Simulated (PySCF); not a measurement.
**C6H13N: a tour of settings**

Aim: see how C6H13N (`C/C=N\C(C)(C)C`) answers to the choice of functional, basis, grid and SCF options, and what happens with inputs that are wrong on purpose.

Computed with PySCF 2.14.0, with density-fitted response routines of our own, on a single molecule in the gas phase. Atoms count from 0, in the outputs and in this text.

## (1) The starting structure

20 atoms, charge 0, multiplicity 1; geometry from: GFN2-xTB.

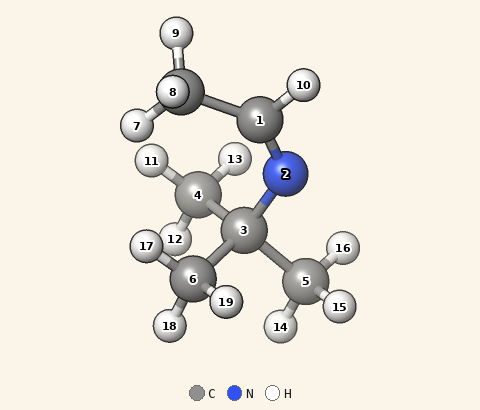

The starting geometry (carbon grey, nitrogen blue, hydrogen white), atoms numbered.

## (2) J couplings: PBE0/6-311G**

Job settings and geometry (Å):

```
{"job": {"kind": "j", "xc": "PBE0", "basis": "6-311G**", "scf": {"aux": "def2-universal-jkfit"}, "grid": 1}, "charge": 0, "multiplicity": 1}
C      2.328711    -0.539969    -0.687978
C      1.743721     0.705220    -0.082497
N      0.590698     1.027768     0.278910
C     -0.625738     0.241788     0.221823
C     -0.533082    -1.020377     1.090386
C     -1.710990     1.160105     0.804496
C     -1.008539    -0.115903    -1.220660
H      1.602830    -1.329402    -0.849654
H      2.790012    -0.280929    -1.640865
H      3.115712    -0.909680    -0.030867
H      2.490569     1.485943     0.068982
H      0.180660    -1.735370     0.691273
H     -1.507412    -1.500988     1.143987
H     -0.222061    -0.750195     2.097395
H     -2.677996     0.663608     0.807358
H     -1.780336     2.068465     0.212528
H     -1.451081     1.436456     1.822558
H     -0.303243    -0.811154    -1.666267
H     -1.996167    -0.570885    -1.235974
H     -1.031415     0.786176    -1.827969
```

With the program's defaults for keys left out, this is: PBE0/6-311G** indirect spin-spin coupling, non-relativistic, gas phase.

Started as:

```
$ OMP_NUM_THREADS=1 python probes_run.py task.json out
```

One launch serves the whole session: the jobs run in the order shown.

Log:

```text
final grid: 68336 points
cycle   1  E = -290.8415200270  dE =  6.241e-01  |g| = 5.116e-01  |ddm| = 3.237e+00
cycle   2  E = -290.8043739795  dE =  3.715e-02  |g| = 6.624e-01  |ddm| = 1.118e+00
cycle   3  E = -290.9048211569  dE = -1.004e-01  |g| = 1.597e-01  |ddm| = 7.014e-01
cycle   4  E = -290.9100952730  dE = -5.274e-03  |g| = 3.923e-02  |ddm| = 1.261e-01
cycle   5  E = -290.9104252016  dE = -3.299e-04  |g| = 6.392e-03  |ddm| = 4.254e-02
cycle   6  E = -290.9104332651  dE = -8.064e-06  |g| = 2.598e-03  |ddm| = 9.376e-03
cycle   7  E = -290.9104347744  dE = -1.509e-06  |g| = 3.456e-04  |ddm| = 2.184e-03
cycle   8  E = -290.9104348016  dE = -2.726e-08  |g| = 1.082e-04  |ddm| = 4.993e-04
cycle   9  E = -290.9104348043  dE = -2.638e-09  |g| = 3.182e-05  |ddm| = 1.060e-04
cycle  10  E = -290.9104348045  dE = -2.243e-10  |g| = 9.366e-06  |ddm| = 3.938e-05
converged SCF energy = -290.9104348045

Indirect spin-spin couplings (Hz)
  i      j    bonds     total        FC       PSO       DSO        SD
  0 C    1 C    1     32.404    33.622    -1.431     0.213         -
  0 C    2 N    2      2.900     2.171     0.785     0.024    -0.080
  0 C    3 C    3      5.004     5.043    -0.053     0.014         -
  0 C    4 C    4     -0.874    -0.912     0.020     0.018         -
  0 C    5 C    4      1.403     1.419     0.043    -0.059         -
  0 C    6 C    4     -0.885    -0.923     0.020     0.018         -
  0 C    7 H    1    116.840   114.991     1.095     0.753         -
  0 C    8 H    1    115.899   113.950     1.280     0.670         -
  0 C    9 H    1    115.812   113.861     1.281     0.670         -
  0 C   10 H    2     12.910    13.178    -0.027    -0.241         -
  0 C   11 H    5      0.626     0.595    -0.312     0.343         -
  0 C   12 H    5     -0.362    -0.330     0.179    -0.212         -
  0 C   14 H    5     -0.154    -0.102     0.195    -0.247         -
  0 C   17 H    5      0.618     0.587    -0.312     0.343         -
  0 C   18 H    5     -0.365    -0.332     0.179    -0.212         -
  1 C    2 N    1     -8.728   -13.974     7.367    -0.087    -2.035
  1 C    3 C    2     -4.946    -4.485    -0.426    -0.035         -
  1 C    4 C    3      2.338     2.384    -0.041    -0.004         -
  1 C    5 C    3      6.470     6.355     0.204    -0.089         -
  1 C    6 C    3      2.323     2.369    -0.041    -0.005         -
  1 C    7 H    2     -5.409    -5.107    -0.200    -0.102         -
  1 C    8 H    2     -6.717    -6.643    -0.019    -0.055         -
  1 C    9 H    2     -6.743    -6.670    -0.018    -0.054         -
  1 C   10 H    1    156.653   155.894    -0.238     0.998         -
  1 C   11 H    4     -0.318    -0.198    -0.271     0.151         -
  1 C   13 H    4     -0.209    -0.180     0.003    -0.032         -
  1 C   14 H    4      2.736     2.785     0.360    -0.409         -
  1 C   15 H    4     -0.156    -0.142     0.252    -0.266         -
  1 C   16 H    4     -0.160    -0.146     0.251    -0.266         -
  1 C   17 H    4     -0.321    -0.201    -0.271     0.152         -
  1 C   19 H    4     -0.208    -0.179     0.005    -0.034         -
  2 N    3 C    1      1.666     1.555     0.792    -0.130    -0.551
  2 N    4 C    2      1.195     0.981     0.097    -0.012     0.130
  2 N    5 C    2     -8.613    -8.689     0.113    -0.025    -0.012
  2 N    6 C    2      1.191     0.977     0.096    -0.012     0.130
  2 N    7 H    3     -1.054    -1.479     0.342     0.025     0.058
  2 N    8 H    3     -1.971    -2.073    -0.010     0.153    -0.042
  2 N    9 H    3     -1.977    -2.076    -0.011     0.153    -0.043
  2 N   10 H    2    -11.176   -12.399     1.289     0.132    -0.197
  2 N   11 H    3     -0.137    -0.247     0.077     0.002     0.032
  2 N   12 H    3     -1.760    -1.811    -0.096     0.163    -0.016
  2 N   13 H    3     -0.706    -0.669    -0.047    -0.070     0.081
  2 N   14 H    3     -7.979    -8.118    -0.009     0.157    -0.010
  2 N   15 H    3     -1.501    -1.601     0.206    -0.088    -0.018
  2 N   16 H    3     -1.481    -1.581     0.205    -0.088    -0.017
  2 N   17 H    3     -0.140    -0.250     0.077     0.002     0.032
  2 N   18 H    3     -1.771    -1.822    -0.097     0.163    -0.016
  2 N   19 H    3     -0.706    -0.670    -0.046    -0.070     0.081
  3 C    4 C    1     32.062    32.420    -0.628     0.271         -
  3 C    5 C    1     39.946    40.340    -0.658     0.263         -
  3 C    6 C    1     32.068    32.426    -0.629     0.271         -
  3 C    7 H    4     -0.239    -0.267    -0.278     0.306         -
  3 C    8 H    4     -1.188    -1.134     0.126    -0.180         -
  3 C    9 H    4     -1.194    -1.140     0.126    -0.179         -
  3 C   10 H    3     13.981    14.203     0.248    -0.469         -
  3 C   11 H    2     -4.057    -4.066    -0.047     0.056         -
  3 C   12 H    2     -3.218    -3.275    -0.011     0.068         -
  3 C   13 H    2     -4.610    -4.631    -0.046     0.066         -
  3 C   14 H    2     -1.675    -1.715     0.005     0.035         -
  3 C   15 H    2     -5.267    -5.294    -0.017     0.044         -
  3 C   16 H    2     -5.264    -5.291    -0.018     0.044         -
  3 C   17 H    2     -4.059    -4.067    -0.047     0.056         -
  3 C   18 H    2     -3.235    -3.292    -0.010     0.067         -
  3 C   19 H    2     -4.612    -4.632    -0.046     0.066         -
  4 C    5 C    2      2.128     2.320    -0.211     0.019         -
  4 C    6 C    2      0.729     0.885    -0.174     0.018         -
  4 C    7 H    5      0.625     0.612    -0.297     0.310         -
  4 C    8 H    5      0.660     0.695     0.194    -0.228         -
  4 C    9 H    5      0.979     0.983     0.021    -0.024         -
  4 C   10 H    4     -1.288    -1.235     0.262    -0.315         -
  4 C   11 H    1    115.499   113.617     1.048     0.833         -
  4 C   12 H    1    116.163   114.307     1.066     0.790         -
  4 C   13 H    1    117.598   115.798     1.000     0.800         -
  4 C   14 H    3      1.525     1.534    -0.056     0.047         -
  4 C   15 H    3      8.255     8.359     0.337    -0.441         -
  4 C   16 H    3      2.718     2.722    -0.065     0.062         -
  4 C   17 H    3      2.584     2.605    -0.089     0.067         -
  4 C   18 H    3      1.379     1.401    -0.058     0.036         -
  4 C   19 H    3      7.751     7.858     0.323    -0.431         -
  5 C    6 C    2      2.119     2.310    -0.211     0.019         -
  5 C   10 H    4     -0.518    -0.493     0.246    -0.271         -
  5 C   11 H    3      8.388     8.498     0.319    -0.429         -
  5 C   12 H    3      1.877     1.898    -0.099     0.079         -
  5 C   13 H    3      2.185     2.232    -0.091     0.044         -
  5 C   14 H    1    111.089   109.165     1.144     0.780         -
  5 C   15 H    1    119.442   117.695     0.960     0.787         -
  5 C   16 H    1    119.419   117.671     0.961     0.787         -
  5 C   17 H    3      8.386     8.496     0.319    -0.430         -
  5 C   18 H    3      1.869     1.890    -0.099     0.078         -
  5 C   19 H    3      2.199     2.246    -0.091     0.045         -
  6 C    7 H    5      0.613     0.600    -0.296     0.310         -
  6 C    8 H    5      0.985     0.988     0.022    -0.026         -
  6 C    9 H    5      0.666     0.700     0.194    -0.228         -
  6 C   10 H    4     -1.291    -1.238     0.262    -0.315         -
  6 C   11 H    3      2.589     2.610    -0.089     0.068         -
  6 C   12 H    3      1.374     1.396    -0.057     0.035         -
  6 C   13 H    3      7.738     7.845     0.323    -0.430         -
  6 C   14 H    3      1.548     1.557    -0.057     0.048         -
  6 C   15 H    3      2.695     2.699    -0.065     0.061         -
  6 C   16 H    3      8.254     8.358     0.337    -0.441         -
  6 C   17 H    1    115.432   113.547     1.050     0.834         -
  6 C   18 H    1    116.247   114.390     1.066     0.791         -
  6 C   19 H    1    117.521   115.720     1.000     0.801         -
  7 H    8 H    2    -12.444   -12.280     2.300    -2.464         -
  7 H    9 H    2    -12.446   -12.282     2.301    -2.465         -
  7 H   10 H    3     10.110    10.602     2.271    -2.763         -
  7 H   11 H    6      0.282    -0.302    -2.960     3.544         -
  7 H   17 H    6      0.279    -0.304    -2.958     3.541         -
  8 H    9 H    2    -17.958   -17.801     2.409    -2.565         -
  8 H   10 H    3      2.752     2.834     0.377    -0.460         -
  8 H   12 H    6     -0.261    -0.072     0.957    -1.145         -
  8 H   13 H    6     -0.338    -0.144     0.955    -1.149         -
  8 H   14 H    6     -0.256    -0.090     0.828    -0.993         -
  8 H   15 H    6     -0.174    -0.042     0.559    -0.691         -
  8 H   16 H    6     -0.226    -0.046     0.826    -1.006         -
  9 H   10 H    3      2.733     2.816     0.382    -0.465         -
  9 H   14 H    6     -0.255    -0.089     0.828    -0.993         -
  9 H   15 H    6     -0.226    -0.046     0.826    -1.006         -
  9 H   16 H    6     -0.174    -0.043     0.557    -0.688         -
  9 H   18 H    6     -0.259    -0.071     0.956    -1.144         -
  9 H   19 H    6     -0.337    -0.143     0.956    -1.150         -
 10 H   14 H    5     -0.178     0.051     1.172    -1.402         -
 11 H   12 H    2    -12.314   -12.200     2.082    -2.196         -
 11 H   13 H    2    -12.281   -12.172     2.032    -2.141         -
 11 H   14 H    4     -0.200     0.040     1.203    -1.443         -
 11 H   15 H    4      3.127     3.415     1.575    -1.863         -
 11 H   16 H    4     -0.231     0.015     1.267    -1.513         -
 11 H   18 H    4     -0.320    -0.212     0.307    -0.414         -
 11 H   19 H    4     -0.316    -0.064     1.222    -1.473         -
 12 H   13 H    2    -12.702   -12.555     2.138    -2.285         -
 12 H   14 H    4      0.336     0.105    -1.321     1.552         -
 12 H   16 H    4     -0.328    -0.238     0.254    -0.343         -
 12 H   17 H    4     -0.320    -0.212     0.311    -0.420         -
 12 H   19 H    4     -0.216     0.037     1.276    -1.529         -
 13 H   14 H    4     -0.310    -0.192     0.416    -0.534         -
 13 H   15 H    4     -0.329    -0.075     1.268    -1.522         -
 13 H   17 H    4     -0.317    -0.065     1.221    -1.472         -
 13 H   18 H    4     -0.213     0.040     1.276    -1.529         -
 13 H   19 H    4      2.777     3.063     1.564    -1.851         -
 14 H   15 H    2    -11.631   -11.478     2.221    -2.374         -
 14 H   16 H    2    -11.629   -11.477     2.221    -2.374         -
 14 H   17 H    4     -0.194     0.047     1.204    -1.445         -
 14 H   18 H    4      0.338     0.106    -1.323     1.555         -
 14 H   19 H    4     -0.311    -0.194     0.410    -0.527         -
 15 H   16 H    2    -12.944   -12.817     2.140    -2.268         -
 15 H   17 H    4     -0.239     0.007     1.267    -1.513         -
 15 H   18 H    4     -0.330    -0.239     0.260    -0.351         -
 16 H   17 H    4      3.121     3.409     1.575    -1.863         -
 16 H   19 H    4     -0.326    -0.071     1.270    -1.525         -
 17 H   18 H    2    -12.296   -12.181     2.086    -2.200         -
 17 H   19 H    2    -12.292   -12.183     2.034    -2.143         -
 18 H   19 H    2    -12.707   -12.560     2.139    -2.287         -
```

Run time: 43 s. Hardware: 1 thread, shared host.

The basis is not made for couplings: without tight functions at the nuclei these values are rough.

A choice of the couplings up to four bonds, sorted by the number of bonds, with means over like pairs; isotopes 13C, 1H, 15N:

```csv
pair,bonds,J (Hz),Fermi contact (Hz),dihedral (°)
C1–H10,1,156.7,155.9,–
C4–H11,1,116.5,114.7,–
C0–H7,1,116.2,114.3,–
C3–C4,1,34.7,35.1,–
C0–C1,1,32.4,33.6,–
C1–N2,1,-8.7,-14.0,–
N2–C3,1,1.7,1.6,–
H7–H8,2,-14.3,-14.1,–
C0–H10,2,12.9,13.2,–
H11–H12,2,-12.3,-12.2,–
N2–H10,2,-11.2,-12.4,–
C1–H7,2,-6.3,-6.1,–
C1–C3,2,-4.9,-4.5,–
C3–H11,2,-4.0,-4.0,–
C0–N2,2,2.9,2.2,–
N2–C4,2,-2.1,-2.2,–
C3–H10,3,14.0,14.2,-180
H7–H10,3,5.2,5.4,–
C0–C3,3,5.0,5.0,0
C4–H14,3,4.1,4.1,–
C1–C4,3,3.7,3.7,–
N2–H11,3,-1.8,-1.9,–
N2–H7,3,-1.7,-1.9,–
C4–H10,4,-1.0,-1.0,–
```

The spin-dipole term was solved for some atoms only; pairs without it lack that part.

Quadrupole couplings from the field gradients of the same density:

| atom | isotope | eQq/h (MHz) | η |
| --- | --- | --- | --- |
| N2 | 14N | -5.391 | 0.29 |

(Part 1 of 2 ends here.)
